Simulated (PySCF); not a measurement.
# C2H6FPSi2: what the fields show

```yaml
atoms:
  - { symbol: C, position_ang: [2.8665, 0.9990, 0.3536] }
  - { symbol: C, position_ang: [2.0576, 0.1145, 0.4534] }
  - { symbol: Si, position_ang: [0.7597, -1.1977, 0.5942] }
  - { symbol: F, position_ang: [1.2112, -2.3750, -0.4202] }
  - { symbol: Si, position_ang: [-1.3162, -0.4872, -0.1442] }
  - { symbol: P, position_ang: [-2.1400, 1.0036, 1.3124] }
  - { symbol: H, position_ang: [3.5871, 1.7613, 0.2673] }
  - { symbol: H, position_ang: [0.8993, -1.8272, 1.9044] }
  - { symbol: H, position_ang: [-1.2876, 0.0656, -1.5097] }
  - { symbol: H, position_ang: [-2.3196, -1.5632, -0.1720] }
  - { symbol: H, position_ang: [-3.0837, 1.5075, 0.4415] }
  - { symbol: H, position_ang: [-1.2330, 1.9983, 0.9996] }
```

Geometry: GFN2-xTB.

Computed with B3LYP/def2-SVPD, SCF density, gas phase in PySCF 2.14.0.

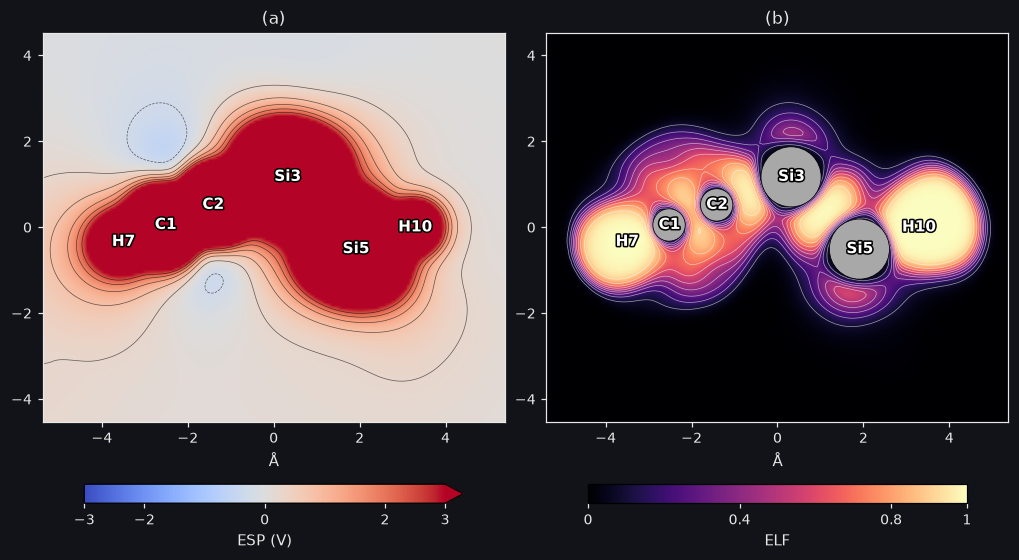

Figure 1. (a) electrostatic potential; (b) ELF on the plane of atoms C2, Si3 and Si5. Grey discs cover the atomic cores in the ELF map.

Read the bonding off the picture.

- The section cuts through C, Si and H sites.
- C–C (1.20 Å): the ELF peaks at about 0.85 between the atoms; a short, multiple covalent bond.
- C–Si (1.85 Å): the ELF peaks at about 0.95 between the atoms, as expected for a covalent bond.
- Si–Si (2.32 Å): the ELF peaks at about 1 between the atoms; localised, covalent bonding.
- C–H (1.05 Å): the ELF climbs to about 1 towards the hydrogen, as it does in any bond to H; a covalent bond by its length.
- In this plane, outside the dense part of the molecule, the potential is most negative (−0.5 V) near C2.

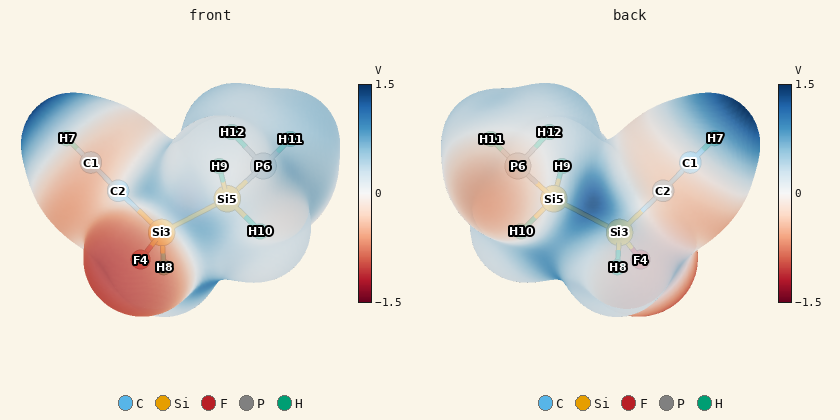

Figure 2. The electrostatic potential painted on the density surface at 0.001 e/bohr³, seen from the front and from behind; red is negative and blue positive.

Where is the surface potential most negative and most positive?

The most negative region (about −1.0 V) lies over F4, the most positive (about +1.4 V) over H7.

Time and hardware: the TDDFT B3LYP/def2-SVPD run behind this (12 atoms in its input) took 27 s of wall time on one thread of Intel Xeon Platinum 8488C, with a peak memory of 0.69 GiB. The host was shared with other jobs, which can slow a run.
